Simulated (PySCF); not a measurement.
**NMR shielding calculation, with input and output: C5H10OSi**

System: C5H10OSi, SMILES C=COC(=C)C[SiH3].
Method: GIAO PBE0/pcSseg-1 NMR shielding, non-relativistic, gas phase (PySCF 2.14.0).

The geometry comes from this level: GFN2-xTB. Figures and captions count atoms from 1; the log counts them from 0 in places.

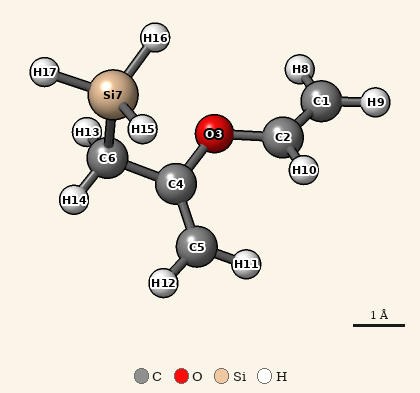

*The structure as given in the input (ball-and-stick view, seen at a tilt; atoms are numbered from 1 in the order of the input).*

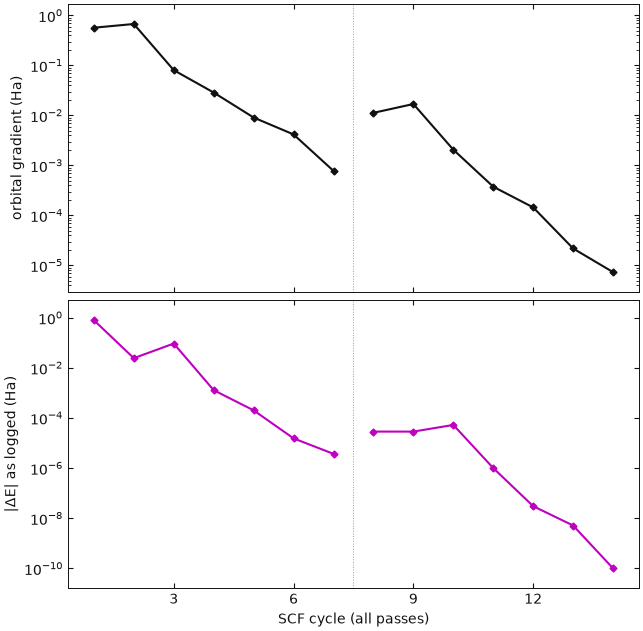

*Convergence of the self-consistent field: orbital gradient and size of the energy change against the SCF cycle. The dotted line marks the change from a coarse to the final integration grid.*

The first 7 cycles use a coarse grid, the final grid takes over at cycle 8, and the field converges after 14 cycles in all.

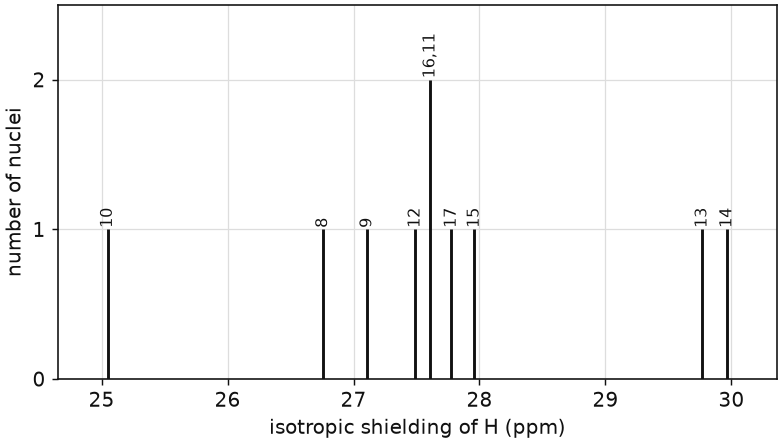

*Isotropic shieldings of the hydrogen nuclei in this fixed geometry, labelled by atom number; shielding grows to the right, so chemical shift grows to the left.*

The least shielded is H10 (25.0 ppm), the most shielded H14 (30.0 ppm).

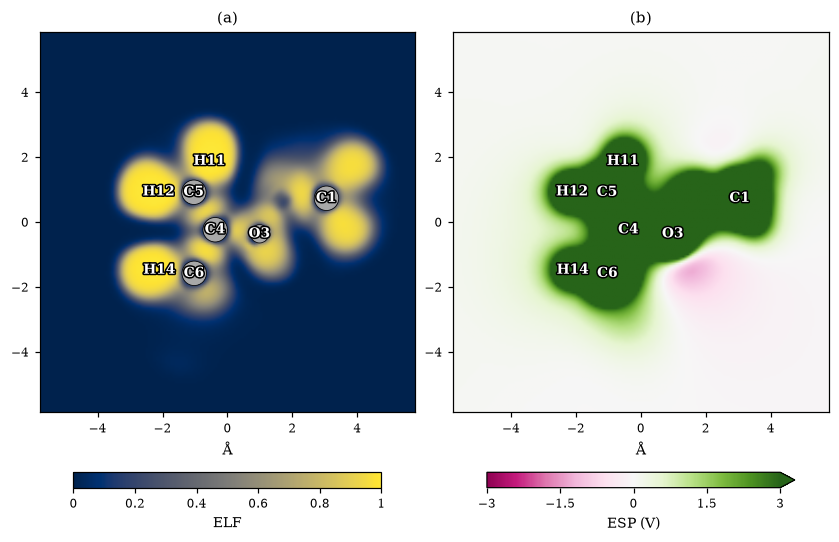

*(a) ELF; (b) electrostatic potential on the plane of atoms O3, C4 and C5. Grey discs, where drawn, cover atomic cores.*

C–C (1.33 Å): the ELF peaks at about 0.90 between the atoms; a double or triple bond. C–H (1.08 Å): the ELF climbs to about 1 towards the hydrogen, as it does in any bond to H (a covalent bond by its length).

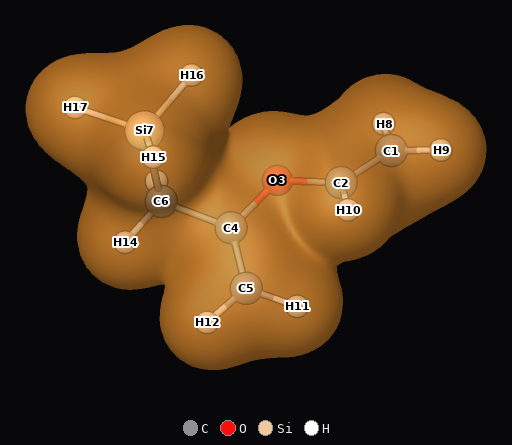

*Isosurface of the total electron density at 0.05 e/Å³ (orange), seen at a tilt.*

At this value the surface is in one piece. On the grid the lowest density along these lines, outside the cores, is 2.3 e/Å³ (C–C, 1.32 Å), 1.9 e/Å³ (C–O, 1.36 Å), 0.75 e/Å³ (C–Si, 1.91 Å) and 1.9 e/Å³ (C–H, 1.07 Å).

The input that produced these results follows, with the program's output.

## Input file
```
{"job": {"kind": "nmr", "xc": "PBE0", "basis": "pcSseg-1"}, "charge": 0, "multiplicity": 1}
C     -2.818091    -0.976637    -0.690816
C     -1.880384    -0.333047    -0.015216
O     -0.629142    -0.166789    -0.515577
C      0.196618     0.796562     0.006426
C     -0.215560     1.876603     0.659028
C      1.623508     0.457899    -0.259078
Si     2.135528    -1.075526     0.760407
H     -2.634373    -1.346499    -1.683428
H     -3.784473    -1.155125    -0.259787
H     -2.045818     0.049741     0.986195
H     -1.253651     2.105509     0.820547
H      0.496319     2.584871     1.037845
H      1.734795     0.225091    -1.318653
H      2.256017     1.314158    -0.035150
H      1.947365    -0.773693     2.181718
H      1.316677    -2.223391     0.376879
H      3.547667    -1.347697     0.484981
```

The first line tells a small driver script what to run in PySCF; the rest is the geometry in Å.

Run as:
```bash
OMP_NUM_THREADS=1 python <driver script> task.json out
```

## What the program printed
```
coarse grid: 14344 points
cycle   1  E = -560.5949223427  dE =  7.991e-01  |g| = 5.690e-01  |ddm| = 3.638e+00
cycle   2  E = -560.5704984939  dE =  2.442e-02  |g| = 6.747e-01  |ddm| = 8.811e-01
cycle   3  E = -560.6640214181  dE = -9.352e-02  |g| = 8.053e-02  |ddm| = 4.898e-01
cycle   4  E = -560.6653116549  dE = -1.290e-03  |g| = 2.874e-02  |ddm| = 8.421e-02
cycle   5  E = -560.6655139286  dE = -2.023e-04  |g| = 9.089e-03  |ddm| = 3.162e-02
cycle   6  E = -560.6655293357  dE = -1.541e-05  |g| = 4.174e-03  |ddm| = 9.467e-03
cycle   7  E = -560.6655330480  dE = -3.712e-06  |g| = 7.794e-04  |ddm| = 3.518e-03
final grid: 132896 points
cycle   8  E = -560.7180838553  dE = -2.876e-05  |g| = 1.128e-02  |ddm| = 2.689e-02
cycle   9  E = -560.7180551494  dE =  2.871e-05  |g| = 1.694e-02  |ddm| = 1.792e-02
cycle  10  E = -560.7181081658  dE = -5.302e-05  |g| = 2.069e-03  |ddm| = 1.159e-02
cycle  11  E = -560.7181091746  dE = -1.009e-06  |g| = 3.760e-04  |ddm| = 2.095e-03
cycle  12  E = -560.7181092050  dE = -3.040e-08  |g| = 1.449e-04  |ddm| = 3.958e-04
cycle  13  E = -560.7181092101  dE = -5.143e-09  |g| = 2.187e-05  |ddm| = 1.171e-04
cycle  14  E = -560.7181092102  dE = -1.007e-10  |g| = 7.352e-06  |ddm| = 2.526e-05
converged SCF energy = -560.7181092102

GIAO shielding tensors (ppm)
atom      isotropic    diamagn.    paramagn.     s11        s22        s33       span
  0 C       87.473     255.217    -167.744    -15.446    112.096    165.768    181.214
  1 C       31.695     255.260    -223.564    -75.980     68.848    102.218    178.197
  2 O      128.989     403.753    -274.764     66.470     79.027    241.472    175.002
  3 C       17.439     256.317    -238.878    -94.598     49.383     97.531    192.129
  4 C       99.200     257.112    -157.912     12.573    121.835    163.192    150.619
  5 C      165.863     251.782     -85.919    146.884    156.518    194.186     47.302
  6 Si     417.310     879.642    -462.332    382.126    407.885    461.918     79.792
  7 H       26.757      31.825      -5.068     23.888     25.243     31.142      7.254
  8 H       27.109      28.894      -1.786     24.776     26.138     30.412      5.636
  9 H       25.049      32.893      -7.845     23.024     23.231     28.891      5.866
 10 H       27.612      32.438      -4.826     24.692     25.589     32.555      7.863
 11 H       27.490      31.969      -4.478     25.413     26.030     31.028      5.615
 12 H       29.769      31.096      -1.327     26.133     27.981     35.191      9.058
 13 H       29.966      31.037      -1.072     25.651     28.944     35.302      9.651
 14 H       27.960      29.218      -1.258     24.876     26.372     32.632      7.756
 15 H       27.606      29.755      -2.148     23.797     27.271     31.751      7.954
 16 H       27.778      28.541      -0.764     24.635     25.250     33.448      8.813
```

## Summary

| quantity | value |
| --- | --- |
| outcome | converged |
| total energy | −560.718109 hartree |
| HOMO | −6.54 eV |
| LUMO | 0.11 eV |
| dipole moment | 0.68 D |
| isotropic shielding, C | 17.4 to 165.9 ppm |
| isotropic shielding, O | 129.0 ppm |
| isotropic shielding, Si | 417.3 ppm |
| isotropic shielding, H | 25.0 to 30.0 ppm |
| hardware | 1 CPU thread, shared host |
| wall time | 27 s |
| peak memory | 0.8 GiB |

Hardware used: one thread of Arm Neoverse V2. The machine was shared with other jobs.
